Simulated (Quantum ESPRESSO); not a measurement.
# Infrared lines of AlGaAs₂

AlGaAs₂, tetragonal, space group P4̄m2 (No. 115), with a = 3.982 Å and c = 5.608 Å. Zone-centre modes computed with LDA in Quantum ESPRESSO, at the computed lattice constants. Each line is drawn with a width of 8 cm⁻¹, chosen for the plot; the lines are those of transverse modes, and the longitudinal ones of polar modes lie higher.

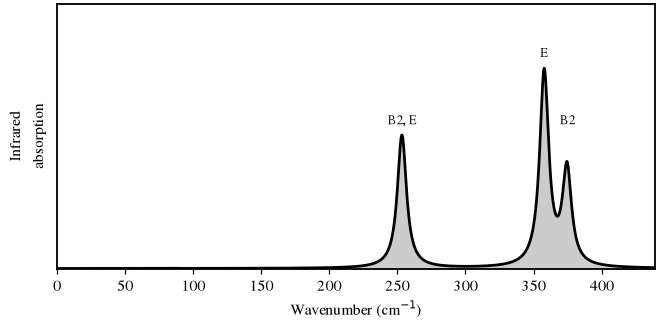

Of the 12 modes at the zone centre three are acoustic. The other 9 lie at six frequencies. The strongest infrared line is the E one at 357.8 cm⁻¹.

This is a hypothetical crystal: its structure was drawn up for calculations, not measured.

Measured cost of this study's runs, whether or not they are used above (LDA, AlGaAs2, 4 atoms, k-mesh 8×8×4, cutoff 50 Ry), on shared hosts:

| program | run | hardware | wall time |
| --- | --- | --- | --- |
| Quantum ESPRESSO's pw.x | SCF | 4 MPI ranks of Intel Xeon at 2.70GHz | 28 s |
| Quantum ESPRESSO's ph.x | phonons by linear response | 4 MPI ranks of Intel Xeon at 2.70GHz | 16 min |
| Quantum ESPRESSO's dynmat.x | zone-centre modes, IR and Raman | 1 thread of Intel Xeon at 2.70GHz | 0.75 s |

Each time is that of one step. Some steps read the files of earlier runs, which need not all be listed here.

[This study's Quantum ESPRESSO runs used version 7.5.]
